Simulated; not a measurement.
# Run report: BSiH₆ClO, geometry relaxation

BSiH₆ClO, computed with RKS LDA/6-31G*.

The input holds or restrains some coordinates. It belongs to a series of runs on one base structure; here: pulled along the bonds that form and break, towards end A.

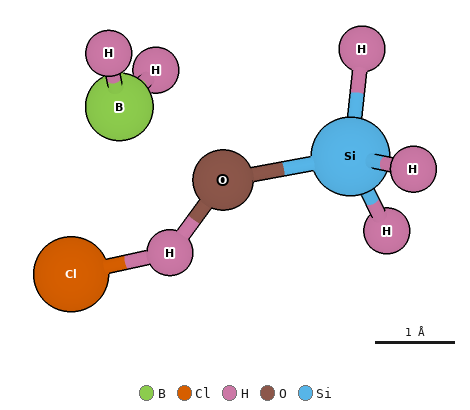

Fig. 1: The structure as given in the input (ball-and-stick view, seen on its broad side).

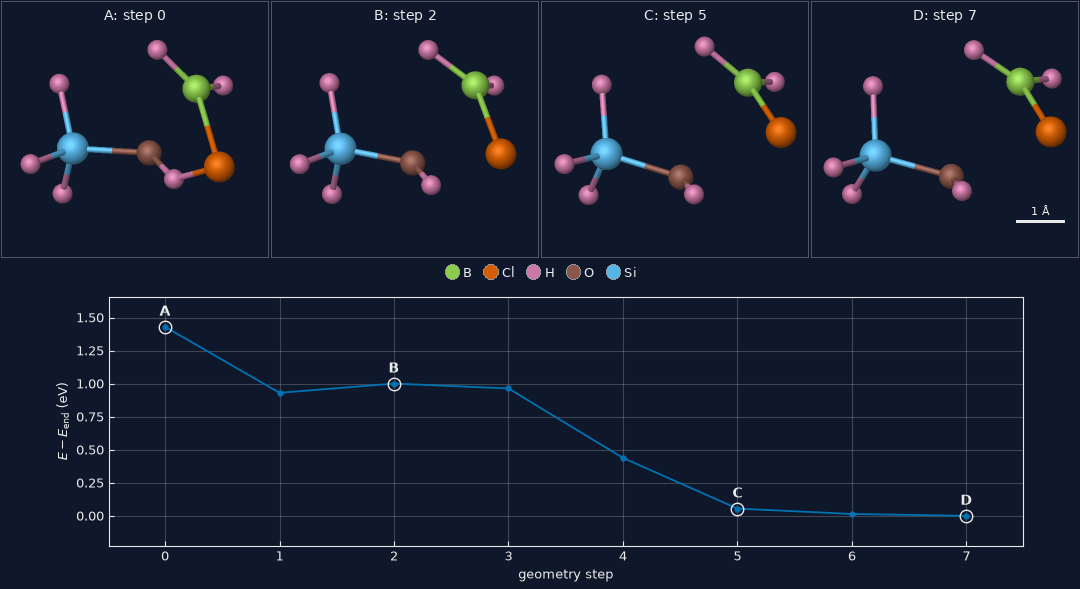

Fig. 2: Frames of the restrained relaxation (ball-and-stick view, seen at an oblique angle) above the curves, on which the letters mark them (the first geometry is step 0 here and step 1 in the log).

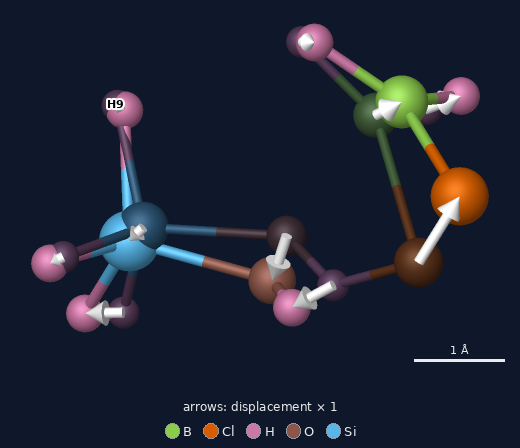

Fig. 3: Start (faint) and end (solid) with the displacements as white arrows, at true length (ball-and-stick view, seen at an oblique angle). The two geometries are laid on each other by the best rigid fit. After 7 geometry steps the energy has fallen by 1.430 eV. The largest force component goes from 5.3 to 1.3 eV/Å. The largest move after the best rigid fit is that of Cl2, 0.87 Å. By element the largest moves are Cl 0.87 Å, O 0.59 Å, H 0.57 Å, B 0.37 Å, Si 0.23 Å. Among the contacts that change: Cl2–H10 1.346 → 2.571 Å, B1–Cl2 2.210 → 1.823 Å, O5–H10 1.148 → 0.993 Å, Si6–H7 1.460 → 1.496 Å. Bonds break: Cl2–H10 (1.35 → 2.57 Å). Among the angles that change: Si6–O5–H10 133.2° → 117.6°, H3–B1–H4 120.0° → 126.5°, Cl2–B1–H4 120.0° → 116.2°. (Atoms are counted from 1 in the order of the input.)

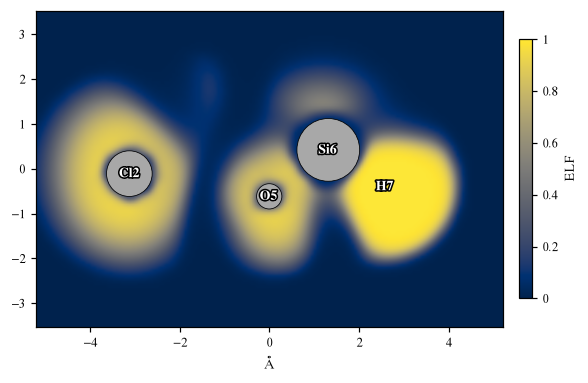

Fig. 4: ELF on the plane of atoms O5, Si6 and H7. Grey discs, where drawn, cover atomic cores. Si–O (1.68 Å): the ELF peaks at about 0.85 between the atoms (a polar covalent bond). Si–H (1.50 Å): the ELF climbs to about 1 towards the hydrogen, as it does in any bond to H.

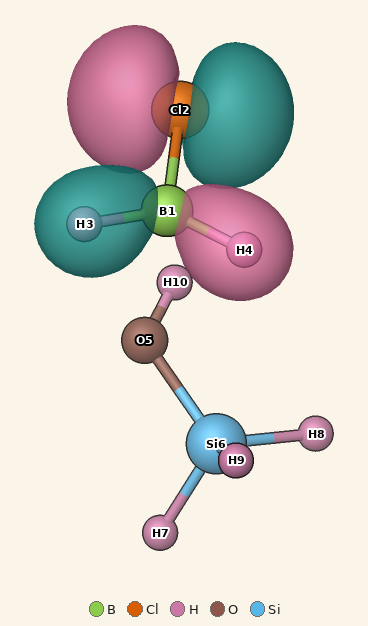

Fig. 5: The HOMO at ±0.15 Å⁻³ᐟ² (teal and pink are the two phases), seen at an oblique angle. Its energy is −7.14 eV.

The input and output of the run follow.

## Input
```yaml
crystal:
  periodic: [false, false, false]
  atoms:
    - { symbol: B, position_ang: [0.0, 0.0, 0.0] }
    - { symbol: Cl, position_ang: [0.0, 0.0, 2.21] }
    - { symbol: H, position_ang: [1.0305, 0.0, -0.595] }
    - { symbol: H, position_ang: [-1.0305, 0.0, -0.595] }
    - { symbol: O, position_ang: [0.0715, -1.6212, 0.5392] }
    - { symbol: Si, position_ang: [-0.6985, -2.9178, -0.2012] }
    - { symbol: H, position_ang: [0.2063, -4.0629, -0.2427] }
    - { symbol: H, position_ang: [-1.8953, -3.2713, 0.5566] }
    - { symbol: H, position_ang: [-1.0766, -2.5477, -1.562] }
    - { symbol: H, position_ang: [0.053, -1.2026, 1.6085] }
basis:
  gaussian: { orbitals: "6-31G*" }
hamiltonian:
  xc: lda
relax:
  f_tol: 0.15
  max_steps: 25
  restrain:
    - { distance: [0, 4], at: 2.61, k: 30.0 }
    - { distance: [9, 1], at: 2.57, k: 30.0 }
    - { distance: [0, 1], at: 1.86, k: 30.0 }
    - { distance: [9, 4], at: 1.01, k: 30.0 }
output:
  orbitals: {}
```

Launched with:
```bash
dft run input.yaml --threads 1 --pin off --max-ram 2048MiB --backend cpu --events-out ev --progress --plain --runs-dir out
```

## What the program printed
```
The last accepted step is kept in [file] (removed where the run ends without a failure and the disk answers)
Engine: dft, x86_64-unknown-linux-gnu
Functional definition: SPW92
  exchange = slater_x
  correlation = pw_c
985 factors; their error is unknown
mean field evaluation 1: about -23118.9597 eV, gradient 5.0e1 eV
mean field evaluation 2: about -23093.0436 eV, gradient 1.2e2 eV
mean field evaluation 4: about -23123.5639 eV, gradient 4.4e0 eV
mean field evaluation 8: about -23123.5539 eV, gradient 1.8e-1 eV
mean field -23123.55398054 eV, -849.7749350771 hartree, gradient 6.3e-5 eV, S^2 0.000000; 0 other end points of the search recorded, 0 dependent functions left out
the calculation of the forces begins
reference -23123.55401345 eV, -849.7749362864 hartree; 25, 25 occupied and 55, 55 virtual orbitals, 985 factors
relax step   1: F+E_penalty+E_count = -23123.55398054 eV  Δ(F+E_penalty+E_count) = +0.000e0 eV  max|allowed force component| = 5.277e0 eV/Å  E_restraint = 36.75912990 eV  max|allowed force component, restraints' pulls added| = 3.810e1 eV/Å  Δτ_max = 0.0000 Å  (25 SCF iters, accepted)
  distance B 0 - O 4 = 1.7100 Å
  distance H 9 - Cl 1 = 1.3457 Å
  distance B 0 - Cl 1 = 2.2100 Å
  distance H 9 - O 4 = 1.1485 Å
these checks for a lower state are left out or cut short: starts, cluster_reference, orbital_swaps, neighbouring_geometries, increment
985 factors; their error is unknown
mean field evaluation 16: about -23123.0899 eV, gradient 1.5e1 eV
mean field -23124.05364682 eV, -849.7932974740 hartree, gradient 2.5e-5 eV, S^2 0.000000; 0 other end points of the search recorded, 0 dependent functions left out
the calculation of the forces begins
reference -23124.05368019 eV, -849.7932987005 hartree; 25, 25 occupied and 55, 55 virtual orbitals, 985 factors
relax step   2: F+E_penalty+E_count = -23124.05364682 eV  Δ(F+E_penalty+E_count) = -4.997e-1 eV  max|allowed force component| = 3.177e0 eV/Å  E_restraint = 19.40739842 eV  max|allowed force component, restraints' pulls added| = 2.604e1 eV/Å  Δτ_max = 0.1946 Å  (32 SCF iters, accepted)
  distance B 0 - O 4 = 1.9507 Å
  distance H 9 - Cl 1 = 1.6897 Å
  distance B 0 - Cl 1 = 2.1463 Å
  distance H 9 - O 4 = 1.0578 Å
these checks for a lower state are left out or cut short: starts, cluster_reference, orbital_swaps, neighbouring_geometries, increment
985 factors; their error is unknown
mean field -23123.98393912 eV, -849.7907357632 hartree, gradient 2.3e-5 eV, S^2 0.000000; 0 other end points of the search recorded, 0 dependent functions left out
the calculation of the forces begins
reference -23123.98397259 eV, -849.7907369933 hartree; 25, 25 occupied and 55, 55 virtual orbitals, 985 factors
relax step   3: F+E_penalty+E_count = -23123.98393912 eV  Δ(F+E_penalty+E_count) = +6.971e-2 eV  max|allowed force component| = 2.792e0 eV/Å  E_restraint = 7.43772540 eV  max|allowed force component, restraints' pulls added| = 1.541e1 eV/Å  Δτ_max = 0.1948 Å  (33 SCF iters, accepted)
  distance B 0 - O 4 = 2.1892 Å
  distance H 9 - Cl 1 = 2.0403 Å
  distance B 0 - Cl 1 = 2.0496 Å
  distance H 9 - O 4 = 0.9624 Å
these checks for a lower state are left out or cut short: starts, cluster_reference, orbital_swaps, neighbouring_geometries, increment
985 factors; their error is unknown
mean field evaluation 32: about -23123.8646 eV, gradient 6.4e0 eV
mean field -23124.02065585 eV, -849.7920850784 hartree, gradient 1.9e-5 eV, S^2 0.000000; 0 other end points of the search recorded, 0 dependent functions left out
the calculation of the forces begins
reference -23124.02068958 eV, -849.7920863178 hartree; 25, 25 occupied and 55, 55 virtual orbitals, 985 factors
relax step   4: F+E_penalty+E_count = -23124.02065585 eV  Δ(F+E_penalty+E_count) = -3.672e-2 eV  max|allowed force component| = 2.717e0 eV/Å  E_restraint = 1.64545461 eV  max|allowed force component, restraints' pulls added| = 6.783e0 eV/Å  Δτ_max = 0.1949 Å  (28 SCF iters, accepted)
  distance B 0 - O 4 = 2.3924 Å
  distance H 9 - Cl 1 = 2.3387 Å
  distance B 0 - Cl 1 = 1.9346 Å
  distance H 9 - O 4 = 0.9530 Å
these checks for a lower state are left out or cut short: starts, cluster_reference, orbital_swaps, neighbouring_geometries, increment
985 factors; their error is unknown
mean field -23124.54596449 eV, -849.8113898149 hartree, gradient 1.1e-5 eV, S^2 0.000000; 0 other end points of the search recorded, 0 dependent functions left out
the calculation of the forces begins
reference -23124.54599844 eV, -849.8113910623 hartree; 25, 25 occupied and 55, 55 virtual orbitals, 985 factors
relax step   5: F+E_penalty+E_count = -23124.54596449 eV  Δ(F+E_penalty+E_count) = -5.253e-1 eV  max|allowed force component| = 2.064e0 eV/Å  E_restraint = 0.08488322 eV  max|allowed force component, restraints' pulls added| = 8.612e-1 eV/Å  Δτ_max = 0.1997 Å  (27 SCF iters, accepted)
  distance B 0 - O 4 = 2.5436 Å
  distance H 9 - Cl 1 = 2.5603 Å
  distance B 0 - Cl 1 = 1.8323 Å
  distance H 9 - O 4 = 0.9904 Å
these checks for a lower state are left out or cut short: starts, cluster_reference, orbital_swaps, neighbouring_geometries, increment
985 factors; their error is unknown
mean field -23124.92948423 eV, -849.8254839053 hartree, gradient 1.4e-5 eV, S^2 0.000000; 0 other end points of the search recorded, 0 dependent functions left out
the calculation of the forces begins
reference -23124.92951804 eV, -849.8254851476 hartree; 25, 25 occupied and 55, 55 virtual orbitals, 985 factors
relax step   6: F+E_penalty+E_count = -23124.92948423 eV  Δ(F+E_penalty+E_count) = -3.835e-1 eV  max|allowed force component| = 1.283e0 eV/Å  E_restraint = 0.05209872 eV  max|allowed force component, restraints' pulls added| = 7.590e-1 eV/Å  Δτ_max = 0.1949 Å  (27 SCF iters, accepted)
  distance B 0 - O 4 = 2.5717 Å
  distance H 9 - Cl 1 = 2.5798 Å
  distance B 0 - Cl 1 = 1.8191 Å
  distance H 9 - O 4 = 0.9947 Å
these checks for a lower state are left out or cut short: starts, cluster_reference, orbital_swaps, neighbouring_geometries, increment
985 factors; their error is unknown
mean field -23124.97011766 eV, -849.8269771564 hartree, gradient 2.1e-5 eV, S^2 0.000000; 0 other end points of the search recorded, 0 dependent functions left out
the calculation of the forces begins
reference -23124.97015155 eV, -849.8269784017 hartree; 25, 25 occupied and 55, 55 virtual orbitals, 985 factors
relax step   7: F+E_penalty+E_count = -23124.97011766 eV  Δ(F+E_penalty+E_count) = -4.063e-2 eV  max|allowed force component| = 1.084e0 eV/Å  E_restraint = 0.03445861 eV  max|allowed force component, restraints' pulls added| = 4.677e-1 eV/Å  Δτ_max = 0.1107 Å  (27 SCF iters, accepted)
  distance B 0 - O 4 = 2.5882 Å
  distance H 9 - Cl 1 = 2.5630 Å
  distance B 0 - Cl 1 = 1.8200 Å
  distance H 9 - O 4 = 0.9968 Å
these checks for a lower state are left out or cut short: starts, cluster_reference, orbital_swaps, neighbouring_geometries, increment
985 factors; their error is unknown
mean field evaluation 64: about -23124.9842 eV, gradient 5.4e-4 eV
mean field -23124.98423944 eV, -849.8274961221 hartree, gradient 1.5e-5 eV, S^2 0.000000; 0 other end points of the search recorded, 0 dependent functions left out
the calculation of the forces begins
reference -23124.98427314 eV, -849.8274973605 hartree; 25, 25 occupied and 55, 55 virtual orbitals, 985 factors
relax step   8: F+E_penalty+E_count = -23124.98423944 eV  Δ(F+E_penalty+E_count) = -1.412e-2 eV  max|allowed force component| = 1.255e0 eV/Å  E_restraint = 0.03004158 eV  max|allowed force component, restraints' pulls added| = 5.707e-2 eV/Å  Δτ_max = 0.0973 Å  (27 SCF iters, accepted)
  distance B 0 - O 4 = 2.5918 Å
  distance H 9 - Cl 1 = 2.5715 Å
  distance B 0 - Cl 1 = 1.8229 Å
  distance H 9 - O 4 = 0.9930 Å
985 factors; their error is unknown
mean field -23124.98423944 eV, -849.8274961221 hartree, gradient 1.5e-5 eV, S^2 0.000000; 1 other end points of the search recorded, 0 dependent functions left out
the calculation of the forces begins
reference -23124.98427314 eV, -849.8274973605 hartree; 25, 25 occupied and 55, 55 virtual orbitals, 985 factors
Total energy: -23124.98427314 eV, -849.8274973605 hartree
Atom 0 at     0.018807     0.367263     0.080129 Å, force     0.029746    -0.271416     1.255234 eV/Å
Atom 1 at    -0.043345     0.783438     1.853774 Å, force     0.018572    -0.244597    -1.117358 eV/Å
Atom 2 at     1.084004     0.461510    -0.460489 Å, force     0.024617     0.024715    -0.013623 eV/Å
Atom 3 at    -1.038626     0.161098    -0.454417 Å, force    -0.006448    -0.017175     0.001095 eV/Å
Atom 4 at     0.321509    -2.133090     0.691508 Å, force    -0.264177     0.719895     0.349372 eV/Å
Atom 5 at    -0.693430    -3.141565    -0.181551 Å, force     0.006141     0.057065     0.038798 eV/Å
Atom 6 at     0.021341    -4.430641    -0.434516 Å, force     0.014322    -0.048961    -0.008649 eV/Å
Atom 7 at    -1.967139    -3.418459     0.569807 Å, force     0.015344     0.024152     0.009546 eV/Å
Atom 8 at    -1.023724    -2.503028    -1.496577 Å, force    -0.015548     0.009072    -0.013121 eV/Å
Atom 9 at    -0.018996    -1.770026     1.550732 Å, force     0.177432    -0.252750    -0.501292 eV/Å
Dipole moment:    -0.204495    -0.211938    -0.016662 e Å
```

## Trajectory as extended XYZ (Å, eV, eV/Å), 8 frames, from step=1 to step=8
```
10
Properties=species:S:1:pos:R:3:forces:R:3 step=1 energy=-23123.55398
B     0.0000    0.0000    0.0000    0.1738  -3.9091   1.1721
Cl    0.0000    0.0000    2.2100   -0.1606   5.2770   1.4543
H     1.0305    0.0000   -0.5950    0.5749   1.1929   0.3785
H    -1.0305    0.0000   -0.5950   -0.6456   1.0094   0.3791
O     0.0715   -1.6212    0.5392   -0.0082  -0.5233  -2.5296
Si   -0.6985   -2.9178   -0.2012    0.3873   0.5823   0.4209
H     0.2063   -4.0629   -0.2427    0.4554  -0.5807  -0.0105
H    -1.8953   -3.2713    0.5566   -0.6661  -0.2101   0.3985
H    -1.0766   -2.5477   -1.5620   -0.1616   0.2749  -0.6892
H     0.0530   -1.2026    1.6085    0.0507  -3.1134  -0.9740
10
Properties=species:S:1:pos:R:3:forces:R:3 step=2 energy=-23124.05365
B    -0.0031    0.1155    0.0461    0.2684  -3.1765   1.2932
Cl   -0.0074    0.1936    2.1910   -0.0491   1.6254  -1.6683
H     1.0306    0.0179   -0.5845    0.1296   1.0075   0.6920
H    -1.0328    0.0154   -0.5851   -0.2749   0.8292   0.6676
O     0.0972   -1.7617    0.5672    0.8014   2.1787   0.1242
Si   -0.7109   -2.9446   -0.2116   -0.2423  -0.6467   0.1361
H     0.2105   -4.0730   -0.2441    0.3344  -0.7740  -0.1683
H    -1.9043   -3.2749    0.5611   -0.7352  -0.2806   0.2929
H    -1.0781   -2.5440   -1.5699   -0.0950   0.3360  -0.5845
H     0.0585   -1.3677    1.5482   -0.1373  -1.0990  -0.7849
10
Properties=species:S:1:pos:R:3:forces:R:3 step=3 energy=-23123.98394
B    -0.0092    0.2458    0.0946    0.3475  -2.7919   1.0086
Cl   -0.0149    0.3799    2.1397   -0.0365   0.6955  -2.6540
H     1.0265    0.0280   -0.5718   -0.3370   1.0905   1.0461
H    -1.0320    0.0235   -0.5734    0.0943   0.9088   0.9655
O     0.1225   -1.8802    0.5998    1.5721   2.3522  -0.6091
Si   -0.7189   -2.9625   -0.2153   -0.7098  -1.4588  -0.3679
H     0.2127   -4.0829   -0.2480    0.1975  -0.9304  -0.3265
H    -1.9131   -3.2786    0.5631   -0.7903  -0.3209   0.2233
H    -1.0782   -2.5390   -1.5749   -0.0619   0.3467  -0.4638
H     0.0650   -1.5574    1.5045   -0.2760   0.1082   1.1776
10
Properties=species:S:1:pos:R:3:forces:R:3 step=4 energy=-23124.02066
B    -0.0140    0.3490    0.1338    0.3402  -2.7174   0.4765
Cl   -0.0221    0.5563    2.0572   -0.0278   0.2753  -2.5946
H     1.0167    0.0525   -0.5467   -0.5177   1.1883   1.1768
H    -1.0278    0.0441   -0.5499    0.2619   1.0084   1.0902
O     0.1608   -1.9889    0.6106    1.8465   2.6310  -0.0488
Si   -0.7308   -2.9943   -0.2282   -0.8107  -1.5672  -0.5336
H     0.2133   -4.1060   -0.2596    0.0324  -1.0942  -0.4879
H    -1.9288   -3.2862    0.5647   -0.7480  -0.3276   0.1222
H    -1.0798   -2.5322   -1.5836   -0.0729   0.2948  -0.3775
H     0.0730   -1.7178    1.5200   -0.3039   0.3085   1.1767
10
Properties=species:S:1:pos:R:3:forces:R:3 step=5 energy=-23124.54596
B    -0.0180    0.3986    0.1216    0.2627  -2.0641   0.4859
Cl   -0.0295    0.7080    1.9275   -0.0282   0.1522  -1.5771
H     1.0188    0.1367   -0.4967   -0.2494   0.8552   0.6314
H    -1.0430    0.1154   -0.5020    0.0865   0.7020   0.6064
O     0.2387   -2.0748    0.6565    0.3505   1.5394   0.5572
Si   -0.7396   -3.0543   -0.2446    0.3399  -0.0681   0.6656
H     0.1936   -4.1901   -0.3081   -0.1842  -0.8612  -0.4957
H    -1.9647   -3.3119    0.5536   -0.4130  -0.2594  -0.0524
H    -1.0827   -2.5218   -1.5934    0.0099   0.1742  -0.0962
H     0.0869   -1.8291    1.6038   -0.1747  -0.1702  -0.7252
10
Properties=species:S:1:pos:R:3:forces:R:3 step=6 energy=-23124.92948
B    -0.0176    0.3316    0.1008    0.2480  -0.3323   0.7025
Cl   -0.0327    0.7746    1.8651   -0.0228  -0.2561  -1.1473
H     1.0498    0.2915   -0.4800   -0.2502   0.1143   0.2898
H    -1.0834    0.2334   -0.4764    0.1501  -0.0274   0.2927
O     0.3105   -2.1463    0.7058    0.0179   1.2830   0.5997
Si   -0.7005   -3.1038   -0.1965    0.0186  -0.3321  -0.0100
H     0.1167   -4.3469   -0.3946   -0.2746  -0.1211  -0.1339
H    -1.9891   -3.3583    0.5309   -0.0207  -0.1006   0.0182
H    -1.0455   -2.5095   -1.5346    0.1052   0.0823   0.0914
H     0.0523   -1.7899    1.5978    0.0285  -0.3099  -0.7030
10
Properties=species:S:1:pos:R:3:forces:R:3 step=7 energy=-23124.97012
B     0.0108    0.3717    0.0910    0.0745  -0.2515   1.0385
Cl   -0.0215    0.8031    1.8588    0.0186  -0.2621  -1.0836
H     1.0782    0.3756   -0.4652   -0.0673   0.0496   0.0860
H    -1.0621    0.2554   -0.4497    0.0683  -0.0527   0.0750
O     0.2995   -2.1268    0.7017   -0.3064   0.7513   0.3231
Si   -0.6931   -3.1509   -0.1877    0.1095   0.0477   0.1448
H     0.0594   -4.4319   -0.4362   -0.0810   0.1144   0.0211
H    -1.9721   -3.4529    0.5466    0.0349   0.0124   0.0070
H    -1.0348   -2.5232   -1.5112    0.0460   0.0037   0.0785
H    -0.0040   -1.7436    1.5703    0.1029  -0.4129  -0.6904
10
Properties=species:S:1:pos:R:3:forces:R:3 step=8 energy=-23124.98424
B     0.0188    0.3673    0.0801    0.0297  -0.2714   1.2552
Cl   -0.0433    0.7834    1.8538    0.0186  -0.2446  -1.1174
H     1.0840    0.4615   -0.4605    0.0246   0.0247  -0.0136
H    -1.0386    0.1611   -0.4544   -0.0064  -0.0172   0.0011
O     0.3215   -2.1331    0.6915   -0.2642   0.7199   0.3494
Si   -0.6934   -3.1416   -0.1816    0.0061   0.0571   0.0388
H     0.0213   -4.4306   -0.4345    0.0143  -0.0490  -0.0086
H    -1.9671   -3.4185    0.5698    0.0153   0.0242   0.0095
H    -1.0237   -2.5030   -1.4966   -0.0155   0.0091  -0.0131
H    -0.0190   -1.7700    1.5507    0.1774  -0.2527  -0.5013
```

## Results in brief

```tsv
quantity	value
outcome	converged under the restraints of the input
total energy	−23124.9843 eV
mean-field energy	−23124.9843 eV
largest force (length of the vector) at the end, held atoms and coordinates included	1.285 eV/Å
hardware	1 thread of Intel Xeon (Granite Rapids), 32 GiB of memory available, shared host
wall time	8.9 s
peak memory	0.16 GiB
```
